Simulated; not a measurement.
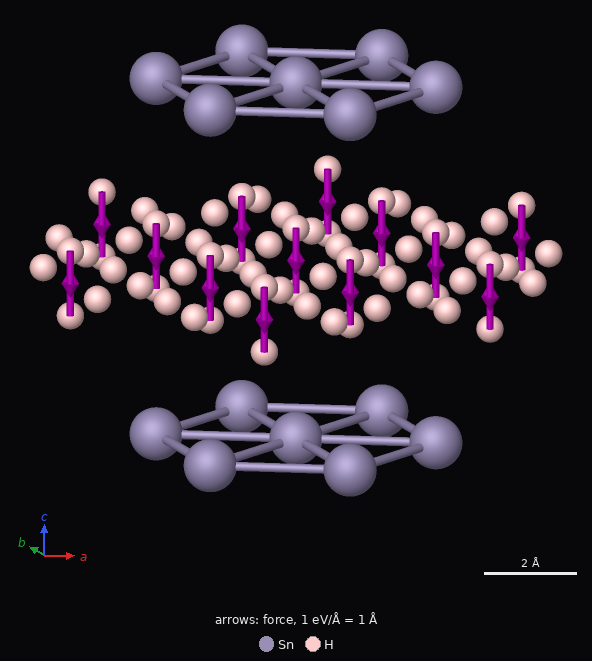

Starting geometry of crystalline SnH5 (a generated structure, set up in P6/mmm) (coarse preliminary run) with the computed forces as purple arrows. The picture is a ball-and-stick view of the atoms within 5.8 Å of the atom that moves most (axes of the cell of the calculation), seen slightly off an axis.

Computed with DFT PBE, scalar-relativistic, plane waves, PAW.

Input
```yaml
crystal:
  lattice:
    - [3.08122537, 0.0, 0.0]
    - [-1.54061268, 2.66841944, 0.0]
    - [0.0, 0.0, 8.00756151]
  atoms:
    - { symbol: Sn, position: [0.0, 0.0, 0.5] }
    - { symbol: H, position: [0.5, 0.0, 0.0] }
    - { symbol: H, position: [0.0, 0.5, 0.0] }
    - { symbol: H, position: [0.5, 0.5, 0.0] }
    - { symbol: H, position: [0.0, 0.0, 0.09066832] }
    - { symbol: H, position: [0.0, 0.0, 0.90933168] }
basis:
  ecutwfc: 420
kpoints:
  mp_grid: { grid: [6, 6, 2] }
hamiltonian:
  xc: pbe
scf:
  occupations: { method: gaussian, width: 0.1 }
  lower_state_search: "off"
output:
  forces: true
  stress: true
  eigenvalues: true
relax:
  adjacent_minimum: "off"
  f_tol: 0.04
  max_steps: 70
  cell: { stress_tol: 0.4 }
```

Launched with:
```bash
dft run input.yaml --threads 1 --pin off --max-ram 2560MiB --backend cpu --events-out ev --progress --plain --runs-dir out
```

Q: What follows when this structure is relaxed?

A: It isn't relaxed: the largest force vector, on H atoms, is 1.06 eV/Å. Measured relative to the changing cell, the final displacements run against the starting forces (cosine between the two patterns −1.00). Over 27 accepted moves (30 points after the start) the energy falls by 439 meV per atom. Largest force component: 1.1 eV/Å at the start, 0.00046 eV/Å at the end. Pressure: −4.93 GPa at the start and 0.03 GPa at the end. The line search rejected the trial steps at points 3, 13 of the run, counted from 0. At 1 point the geometry stayed and the basis and grid were re-selected for the new cell (energy shift of 0.1 meV per atom at most each time). The largest moves relative to the cell, 1.77 Å, are those of H5 and H6. H5 goes along +c. Sn stays in place. The drawn cell changes as follows: a = b 3.081 → 2.931 Å (−4.9 %), c 8.008 → 8.683 Å (+8.4 %); the volume changes by −1.9 %. Some distances before and after: Sn1–H5 3.278 → 1.789 Å, Sn1–Sn1 3.081 → 2.931 Å. New near contacts form: Sn1–H5 (3.28 → 1.79 Å), Sn1–H6 (3.28 → 1.79 Å). The space group stays P6/mmm (No. 191).

Limits of the set-up: the k-point mesh may be coarse for a cell with partly filled bands.

The PBE cell relaxation behind this (6 atoms in its input) took 32 s on one thread of Arm Neoverse V2, with a peak memory of 0.31 GiB. The host was shared with other jobs. The program was a development build.
